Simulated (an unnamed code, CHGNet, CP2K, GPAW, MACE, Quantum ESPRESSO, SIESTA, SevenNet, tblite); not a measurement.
**The unslipped end of a generalised stacking fault on (110) of a KCl-RbCl solid solution (80 atoms) in GPAW**

Aim: run the unslipped end of a generalised stacking fault on (110) of a KCl-RbCl solid solution (80 atoms) in GPAW and see how near its forces come to a plane-wave reference.

Program: GPAW 26.7.0. Level of theory: the method is named at each step. Results are calculated unless marked as measured.

## Step 1: Set-up

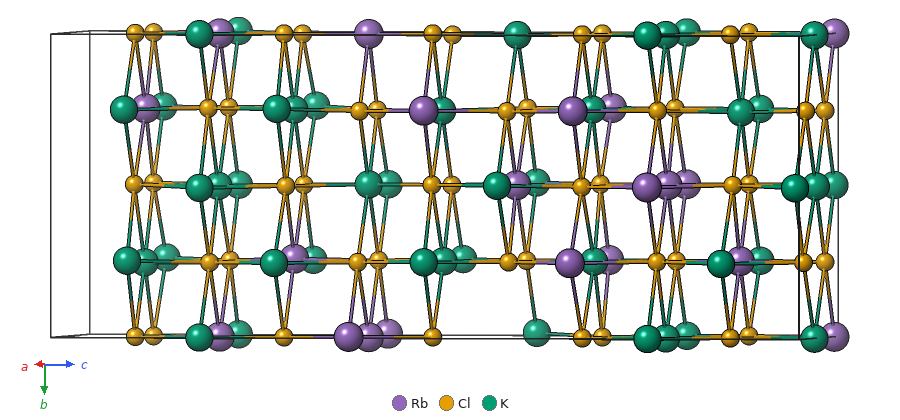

Start, viewed from the side, with the c axis across the page; rubidium purple, chlorine orange, potassium teal. Some periodic images of atoms are drawn too.

The cell holds 80 atoms: 13 Rb, 40 Cl and 27 K. Cell: a = 7.339 Å, b = 10.379 Å, c = 26.049 Å, α = 90.0°, β = 90.0°, γ = 90.0°. CsCl-type KCl lattice (a = 3.6697 Å, the value set for the mixture), cell with z along [110], 2 x 2 x 5 periods; the third cell vector is tilted by 0.000 of [001] and lengthened by 0.1 Å, so the stacking has no slip; displaced by a Gaussian of 0.01 Å; 13 of 40 K sites given to Rb at random (lattice constant by Vegard's rule between KCl and RbCl). Then every atom was moved at random, 0.03 Å r.m.s. a Cartesian component. The structure's axis is c.

The yardstick, on the same geometry:

- method: Kohn-Sham DFT, PBE, PAW, plane waves (unnamed code); cutoff 420 eV, Γ point, fermi-dirac smearing of 0.05 eV; PAW set soft_2
- r.m.s. force component: 0.1321 eV/Å
- longest force: 0.5322 eV/Å
- pressure: 5.497 GPa
- gap (highest filled to lowest empty level): 5.507 eV
- SCF cycles: 7
- time: 34 s on 4 threads of Arm Neoverse V1, shared host
- CPU time: 2.2 min

## Step 2: PBE, LCAO dzp, h 0.2 Å

Method: Kohn-Sham DFT, PBE, PAW, atomic orbitals (dzp).

File run.py:

```python
import numpy as np
from ase.io import read
from gpaw import GPAW, FermiDirac

atoms = read("structure.xyz")
atoms.calc = GPAW(
    mode="lcao",
    basis="dzp",
    h=0.2,
    xc="PBE",
    kpts={"size": (1, 1, 1), "gamma": True},
    occupations=FermiDirac(0.05),
    maxiter=200,
    symmetry={"point_group": False},
    txt="gpaw.txt",
)
energy = atoms.get_potential_energy(force_consistent=True)
forces = atoms.get_forces()
print(f"energy {energy:.6f} eV")
print("forces (eV/A)")
for i, (a, f) in enumerate(zip(atoms, forces)):
    print(f"{i:4d} {a.symbol:2s} {f[0]:10.5f} {f[1]:10.5f} {f[2]:10.5f}")
print(f"Fermi level {atoms.calc.get_fermi_level():.4f} eV")
for k in range(len(atoms.calc.get_ibz_k_points())):
    for s in range(atoms.calc.get_number_of_spins()):
        e = atoms.calc.get_eigenvalues(kpt=k, spin=s)
        n = np.searchsorted(e, atoms.calc.get_fermi_level())
        print(f"k {k} spin {s} levels about the Fermi level:", np.round(e[max(n - 6, 0):n], 4).tolist(), "|", np.round(e[n:n + 6], 4).tolist())
```

File structure.xyz:

```xyz
80
Lattice="7.33940 0.00000 0.00000 0.00000 10.37948 0.00000 0.00000 0.00000 26.04870" Properties=species:S:1:pos:R:3 pbc="T T T"
Rb 0.06539 0.01495 25.92497
Cl 1.83698 0.02439 2.56111
K 3.64687 0.02429 25.89814
Cl 5.53552 10.36869 2.61112
K 7.32112 5.20323 25.90726
Cl 1.79133 5.16109 2.55303
K 3.57267 5.19317 25.93018
Cl 5.51827 5.15891 2.57543
K 7.33089 2.57619 2.55355
Cl 1.87720 2.57037 5.18812
Rb 3.68276 2.58792 2.62701
Cl 5.50374 2.54619 5.15165
K 7.30674 10.36796 5.17327
Cl 1.82964 0.05387 7.74402
Rb 3.69091 0.01505 5.20609
Cl 5.47637 10.37242 7.77788
K 0.01945 7.74548 2.66504
Cl 1.81210 7.80402 5.21886
K 3.67374 7.85758 2.59002
Cl 5.53405 7.82685 5.19776
K 7.33147 5.24787 5.18083
Cl 1.85885 5.21226 7.79638
K 3.66838 5.23261 5.15374
Cl 5.55306 5.20230 7.85316
K 7.32237 2.53623 7.86983
Cl 1.86157 2.64832 10.35097
K 3.73854 2.61532 7.80836
Cl 5.47218 2.63525 10.40385
Rb 7.30571 10.33163 10.36738
Cl 1.86340 0.07131 12.97408
Rb 3.61282 0.02066 10.38223
Cl 5.50477 10.35623 12.96157
K 7.30652 7.81139 7.77111
Cl 1.75081 7.79727 10.38067
Rb 3.69509 7.71766 7.80237
Cl 5.52716 7.80506 10.35149
K 0.04316 5.21745 10.40072
Cl 1.79074 5.21133 12.93214
K 3.71352 5.16763 10.39604
Cl 5.46917 5.15009 12.92510
Rb 7.29580 2.58636 12.97850
Cl 1.87023 2.56954 15.58103
K 3.65341 2.64210 12.93683
Cl 5.50088 2.63172 15.53727
K 0.04851 10.28741 15.56618
Cl 1.84028 0.01899 18.17861
K 3.62713 0.04432 15.55811
Cl 5.51270 10.37657 18.16558
K 7.30094 7.77247 12.98163
Cl 1.87045 7.78679 15.54925
K 3.67748 7.79302 12.99023
Cl 5.52576 7.78523 15.60421
K 7.30072 5.14729 15.53284
Cl 1.82068 5.16649 18.10932
Rb 3.69025 5.18372 15.53388
Cl 5.55541 5.20697 18.15516
[... 20 atom lines left out ...]
K 7.31063 7.79893 23.32791
Cl 1.84006 7.80537 25.92653
Rb 3.71175 7.76053 23.31489
Cl 5.51204 7.77298 25.86454
```

The run is started by

```sh
$ OMP_NUM_THREADS=1 python run.py > output.txt
```

What it wrote:

```text
energy -235.332868 eV
forces (eV/A)
   0 Rb   -0.23646   -0.08687    0.13935
   1 Cl   -0.06960   -0.17469   -0.06793
   2 K     0.17151    0.02102    0.01243
   3 Cl    0.09206   -0.18680   -0.25523
   4 K    -0.09048    0.00345    0.10251
   5 Cl    0.03225    0.22072   -0.01994
   6 K     0.15297    0.02202    0.17548
   7 Cl   -0.00503    0.27159   -0.05533
   8 K     0.04479    0.03643   -0.03679
   9 Cl   -0.37673    0.28365    0.18863
  10 Rb   -0.03088   -0.02026   -0.28625
  11 Cl    0.36325    0.35743    0.29358
  12 K     0.15564    0.13684   -0.05242
  13 Cl   -0.18033   -0.05474    0.03235
  14 Rb   -0.16028   -0.09250   -0.03185
  15 Cl    0.22983    0.09425   -0.01722
  16 K    -0.03380   -0.05621   -0.24826
  17 Cl   -0.02785   -0.12723   -0.19596
  18 K     0.01921   -0.00528   -0.17238
  19 Cl    0.05476   -0.28801   -0.14112
  20 K     0.03913   -0.29826    0.11433
  21 Cl   -0.15841   -0.20767   -0.08693
  22 K     0.00191   -0.06536   -0.04757
  23 Cl    0.09705   -0.19680   -0.22885
[...]
72 K    -0.09201   -0.19094    0.01772
  73 Cl    0.03456    0.07540    0.01994
  74 K     0.06900   -0.16682    0.03626
  75 Cl   -0.02872    0.08845    0.06189
  76 K     0.11196   -0.02204    0.02234
  77 Cl    0.04030   -0.17803    0.23218
  78 Rb   -0.20722   -0.03502    0.06972
  79 Cl    0.03881   -0.05456    0.44363
Fermi level 4.6279 eV
k 0 spin 0 levels about the Fermi level: [2.2968, 2.3157, 2.3206, 2.3282, 2.3554, 2.4041] | [7.7167, 8.214, 8.3185, 9.0804, 9.1865, 9.2417]
```

gpaw.txt:

```text
Input parameters:
  mode=LCAO(),
  basis={'default': 'dzp'},
  h=0.2,
  kpts=MonkhorstPack(size=(1, 1, 1), gamma=True),
  maxiter=200,
  occupations=Occupations(name='fermi-dirac', width=0.05, fixmagmom=False),
  symmetry=Symmetry(point_group=False),
  xc=XC(name='PBE')
Unit cell  # Å
| periodic |        x |         y |         z |   lengths |    angles |
|----------|----------|-----------|-----------|-----------|-----------|
|      yes | 7.339400 |  0.000000 |  0.000000 |  7.339400 | 90.000000 |
|      yes | 0.000000 | 10.379480 |  0.000000 | 10.379480 | 90.000000 |
|      yes | 0.000000 |  0.000000 | 26.048700 | 26.048700 | 90.000000 |
Number of symmetries: 1
Symmetry operations  # r_c * U_cc + t_c -> r_c
|   | kind |            matrix            |
|---|------|------------------------------|
| 0 |  E   |  1, 0, 0,  0, 1, 0,  0, 0, 1 |
BZ-sampling:
  Number of BZ points: 1
  Number of IBZ points: 1
  Monkhorst-Pack size: [1, 1, 1]
  Monkhorst-Pack shift: [0, 0, 0]
[... lines left out ...]
        l=1, rc=13.1094 Bohr: p-type Gaussian polarization
      Number of RI-basis functions 0
Reference energy: -1998862.394227  # eV
eigensolver:
density mixing:
  MSR1-Mixer
occupation numbers:
  Fermi-Dirac:
    width: 0.0500  # eV
FastPoissonSolver using
    Stencil: 6*3+1=19 point O(h^6) finite-difference Laplacian
xc functional:
  name: PBE with 2 nearest neighbor stencil
interpolation: tri-quintic # 5. degree polynomial
convergence criteria:
- Maximum [total energy] change in last 3 cyles: 0.0005 eV / valence electron
- Maximum integral of absolute [dens]ity change: 0.0001 electrons / valence electron
- Maximum integral of absolute [eigenst]ate change: 4e-08 eV^2 / valence electron
maximum number of iterations: 200
SCF iterations
|iter     |      energy | eigst |  dens |
|---------|-------------|-------|-------|
|iter:   1| -241.370229 |      c|       |
|iter:   2| -240.278595 |      c| -1.41 |
|iter:   3| -235.346446 |      c| -1.44 |
|iter:   4| -235.328517 |      c| -1.86 |
|iter:   5| -235.332908c|      c| -2.31 |
|iter:   6| -235.332861c|      c| -3.45 |
|iter:   7| -235.332868c|      c| -4.19c|
Converged in 7 steps
Energy contributions relative to reference atoms: (reference = -1998862.394227)
Energy contributions:
  Kinetic:         688.381276
  Coulomb:        -592.106504
  Zero:              5.369232
  External:          0.000000
  Xc:             -336.976872
  Entropy:           0.000000
  Spinorbit:         0.000000
  ----------------------------
  Free energy:    -235.332868
  Extrapolated:   -235.332868
dipole moment: (158.149553, 2.165280, 630.641988)  # |e|*Ang
Fermi level: 4.628
Eigenvalues  # (at kpt = [0.000, 0.000, 0.000])
| band index |      eig [eV] | occ [0-2] |
|------------|---------------|-----------|
|          0 |       -26.010 |     2.000 |
|        ... |               |           |
|        312 |         2.277 |     2.000 |
|        313 |         2.286 |     2.000 |
[...]
|        327 |         9.318 |     0.000 |
|        ... |               |           |
|        359 |        11.265 |     0.000 |
Gap: 5.313 eV
Transition (v -> c):
  (s=0, k=0, n=319, [0.00, 0.00, 0.00]) -> (s=0, k=0, n=320, [0.00, 0.00, 0.00])
No difference between direct/indirect transitions
```

Banners, paths, timers and routine set-up lines are dropped from the logs unmarked, and long logs keep their key lines alone; longer cuts are marked.

Compared with the plane-wave run:

```
r.m.s. force component                           : 0.1444 eV/Å
r.m.s. difference of force components            : 33.22 meV/Å
longest difference of force vectors              : 130.1 meV/Å
force difference over r.m.s. force               : 25.14 %
slope of forces against the reference's          : 1.065
correlation of force components                  : 0.975
gap (highest filled to lowest empty level) : 5.313 eV
gap difference                                   : -0.1946 eV
```

This run lies far from the reference in forces at the same functional.

Length of the force difference by element (eV/Å):

| element | atoms | mean | most |
| --- | --- | --- | --- |
| Cl | 40 | 0.036 | 0.080 |
| K | 27 | 0.071 | 0.13 |
| Rb | 13 | 0.056 | 0.091 |

Levels nearest the highest filled one (eV from it): -0.11, -0.09, -0.08, -0.08, -0.05, 0.00, 5.31, 5.81, 5.91, 6.68, 6.78, 6.84.

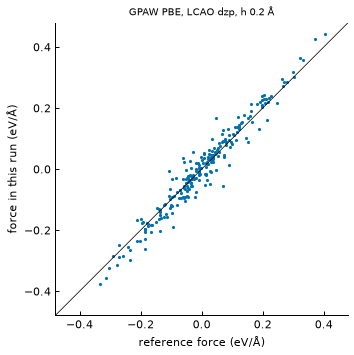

Force components against those of the reference; the line marks equality.

A closer look about K27, picked at random: 9 atoms, nearest first, numbered in the order of the input, with positions taken from that point.

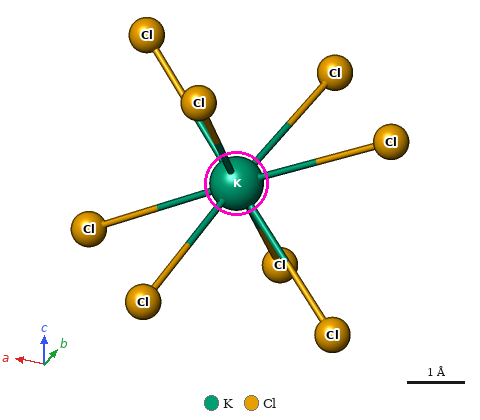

The atoms of the table, within 3.2 Å (arrows a, b, c point along x, y, z); some may hide others; the central atom is ringed.

| atom | x | y | z | distance (Å) | bonds | Fx | Fy | Fz (eV/Å) |
| --- | --- | --- | --- | --- | --- | --- | --- | --- |
| K27 | 0.00 | 0.00 | 0.00 | 0.00 | 8 | -0.136 | 0.168 | -0.158 |
| Cl28 | 1.73 | 0.02 | 2.60 | 3.12 | 8 | 0.035 | 0.036 | -0.151 |
| Cl16 | 1.74 | -2.62 | -0.03 | 3.15 | 8 | 0.230 | 0.094 | -0.017 |
| Cl24 | 1.81 | 2.59 | 0.04 | 3.16 | 8 | 0.097 | -0.197 | -0.229 |
| Cl26 | -1.88 | 0.03 | 2.54 | 3.16 | 8 | -0.063 | 0.115 | -0.028 |
| Cl12 | 1.77 | -0.07 | -2.66 | 3.19 | 8 | 0.363 | 0.357 | 0.294 |
| Cl14 | -1.91 | -2.56 | -0.06 | 3.20 | 8 | -0.180 | -0.055 | 0.032 |
| Cl22 | -1.88 | 2.60 | -0.01 | 3.21 | 8 | -0.158 | -0.208 | -0.087 |
| Cl10 | -1.86 | -0.04 | -2.62 | 3.21 | 8 | -0.377 | 0.284 | 0.189 |

Atoms are counted from 1 here, from 0 in the log.

Forces lie 25 % from the reference's.

## Step 3: PBE, LCAO szp(dzp), h 0.2 Å

Method: Kohn-Sham DFT, PBE, PAW, atomic orbitals (szp(dzp)).

run.py: that of step 2 with these lines changed.

```diff
@@ -7,3 +7,3 @@
     mode="lcao",
-    basis="dzp",
+    basis="szp(dzp)",
     h=0.2,
```

structure.xyz is that of step 2.

What it wrote:

```text
energy -220.718464 eV
forces (eV/A)
   0 Rb   -0.24597   -0.16058    0.16440
   1 Cl   -0.07763   -0.18457   -0.07278
   2 K     0.17664    0.02539    0.01828
   3 Cl    0.10649   -0.19921   -0.28108
   4 K    -0.16102    0.00145    0.11182
   5 Cl    0.03317    0.23292   -0.02463
   6 K     0.09491    0.06635    0.26972
   7 Cl   -0.00194    0.28911   -0.06620
   8 K     0.04252    0.05124   -0.12985
   9 Cl   -0.41862    0.30415    0.19896
  10 Rb    0.01121   -0.01526   -0.30162
  11 Cl    0.39792    0.38084    0.31197
[...]
75 Cl   -0.03482    0.09701    0.06514
  76 K     0.13473   -0.03367    0.05237
  77 Cl    0.03387   -0.19244    0.24222
  78 Rb   -0.16517   -0.04918    0.01288
  79 Cl    0.03334   -0.05837    0.47631
Fermi level 4.6447 eV
k 0 spin 0 levels about the Fermi level: [2.7076, 2.7169, 2.7341, 2.7444, 2.7495, 2.8022] | [7.8559, 8.3675, 8.4702, 9.4368, 9.4505, 9.4838]
```

gpaw.txt:

```text
Input parameters:
  mode=LCAO(),
  basis={'default': 'szp(dzp)'},
  h=0.2,
  kpts=MonkhorstPack(size=(1, 1, 1), gamma=True),
  maxiter=200,
  occupations=Occupations(name='fermi-dirac', width=0.05, fixmagmom=False),
  symmetry=Symmetry(point_group=False),
  xc=XC(name='PBE')
[... lines left out ...]
  Fermi-Dirac:
[... lines left out ...]
convergence criteria:
- Maximum [total energy] change in last 3 cyles: 0.0005 eV / valence electron
[... lines left out ...]
Converged in 7 steps
[... lines left out ...]
  Free energy:    -220.718464
[... lines left out ...]
Fermi level: 4.645
[... lines left out ...]
|          0 |       -26.163 |     2.000 |
|        ... |               |           |
|        312 |         2.661 |     2.000 |
|        313 |         2.706 |     2.000 |
[...]
|        327 |         9.611 |     0.000 |
|        ... |               |           |
|        359 |        11.952 |     0.000 |
Gap: 5.054 eV
Transition (v -> c):
  (s=0, k=0, n=319, [0.00, 0.00, 0.00]) -> (s=0, k=0, n=320, [0.00, 0.00, 0.00])
No difference between direct/indirect transitions
```

Against the reference:

| Quantity | Value |
| --- | --- |
| r.m.s. force component | 0.1627 eV/Å |
| r.m.s. difference of force components | 69.15 meV/Å |
| longest difference of force vectors | 271.7 meV/Å |
| force difference over r.m.s. force | 52.34 % |
| slope of forces against the reference's | 1.121 |
| correlation of force components | 0.9105 |
| gap (highest filled to lowest empty level) | 5.054 eV |
| gap difference | -0.4535 eV |

This is a coarse setting, run to see what it loses.

Against the first run (25 %), the force difference from the reference is 52 %, with 800 basis functions against 1280: the smaller basis costs accuracy.

(Continued in part 2 of 2.)

[Also dropped from logs without a mark: logging warnings of Python, and SIESTA's first energy breakdown and zero terms.]

[Logs are printed without paths, hosts, clocks, repeated set-up lines and the standing remarks that a program may print on its own settings, such as how far it seeks lower states.]

[Hosts, paths, dates, database ids (printed as entryN), source tags and the programs' standing remarks are cut or masked in the printed files.]

[This study's Quantum ESPRESSO runs used version 7.5.]
